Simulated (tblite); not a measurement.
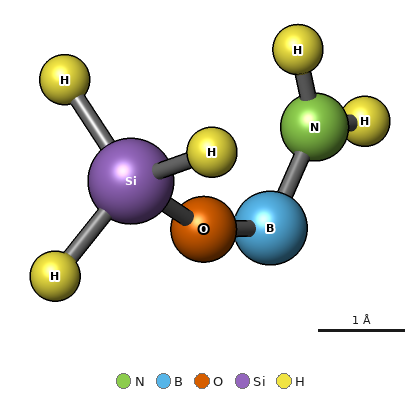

**Figure 1.** The input geometry (ball-and-stick view, seen at a tilt). Bond lengths as drawn: B–N 1.39 Å, B–O 1.33 Å, H–N 1.00 to 1.02 Å, H–Si 1.46 to 1.47 Å and O–Si 1.61 Å.

## Polarizability calculation, with input and output: BSiNH5O

The run: polarizability calculation of BSiNH5O, multiplicity 2, SMILES N[B]O[SiH3]. Method and program: GFN2-xTB, U-SCC (tblite 0.8.0).

The geometry comes from this level: GFN2-xTB.

### Input file (calc.py)
```python
# GFN2-xTB finite-field polarizability
import json
import numpy as np
from tblite.interface import Calculator
from tblite.library import ffi
from tblite.interface import symbols_to_numbers

symbols = list(map(str, np.loadtxt("geom.xyz", skiprows=2, usecols=0, dtype=str, ndmin=1)))
numbers = np.array(symbols_to_numbers(symbols))
positions = np.loadtxt("geom.xyz", skiprows=2, usecols=(1, 2, 3), ndmin=2) / 0.529177210903

def dipole(field):
    calc = Calculator("GFN2-xTB", numbers, positions, charge=0, uhf=1)
    calc.set("verbosity", 0)
    calc.set("accuracy", 0.01)
    calc.add("spin-polarization", 1.0)
    calc.add("electric-field", ffi.new("double[3]", list(field)))
    return calc.singlepoint()

F = 0.001  # field step, atomic units
result = dipole([0.0, 0.0, 0.0])
alpha = np.array([(dipole(F * v).get('dipole') - dipole(-F * v).get('dipole')) / (2 * F) for v in np.eye(3)])
print(f"E = {result.get('energy'):.8f} Eh")
print("polarizability tensor (bohr^3)")
for row in alpha:
    print("".join(f"{v:12.4f}" for v in row))
w = np.linalg.eigvalsh((alpha + alpha.T) / 2)
print("principal values", np.round(w, 3), " isotropic %.3f" % w.mean())
out = {k: np.asarray(result.get(k)).tolist() for k in ("energy", "gradient", "charges", "dipole", "orbital-energies", "orbital-occupations")}
out.update(symbols=symbols, positions=(positions * 0.529177210903).tolist(), alpha=alpha.tolist())
json.dump(out, open("results.json", "w"))
```

### File geom.xyz
```
9

N     -0.014940     1.936370    -0.567960
B      0.311400     0.750890    -1.226350
O      0.247510    -0.436720    -0.635660
Si    -0.011360    -1.528090     0.519500
H     -0.311770     1.940060     0.403020
H      0.010410     2.856580    -0.967780
H     -0.083510    -2.803350    -0.195940
H      1.119250    -1.470190     1.447670
H     -1.266990    -1.245550     1.223500
```

Command:
```bash
python calc.py
```

### The program's output
```
E = -12.54524404 Eh
polarizability tensor (bohr^3)
     32.1264      0.4746     -2.2469
      0.4755     57.8396    -10.7796
     -2.2476    -10.7787     42.6342
principal values [31.492 37.613 63.495]  isotropic 44.200
```

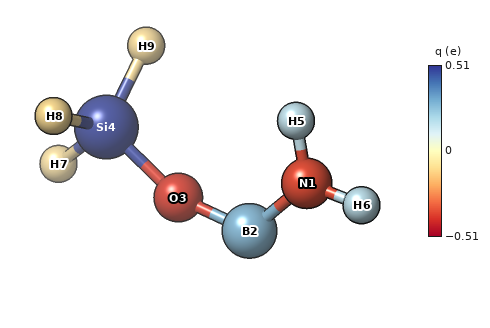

**Figure 2.** Mulliken charges, as the colour of each atom (ball-and-stick view, seen at a tilt; atoms are numbered from 1 in the order of the input). By element: N −0.36, B +0.28, O −0.39, Si +0.49 and H −0.11 to +0.16 e.

### Summary

- outcome: converged
- total energy: −12.545244 hartree
- basis functions: 26
- largest force: 0.280 eV/Å
- dipole moment: 1.68 D
- hardware: 1 thread of Intel Xeon @ 2.70GHz, 189 GiB of memory available, shared host
- peak memory: 0.068 GiB

Timing: the tblite run behind this (9 atoms in its input) took 0.22 s (wall time) on one thread of Intel Xeon at 2.7 GHz. The machine was shared with other jobs.
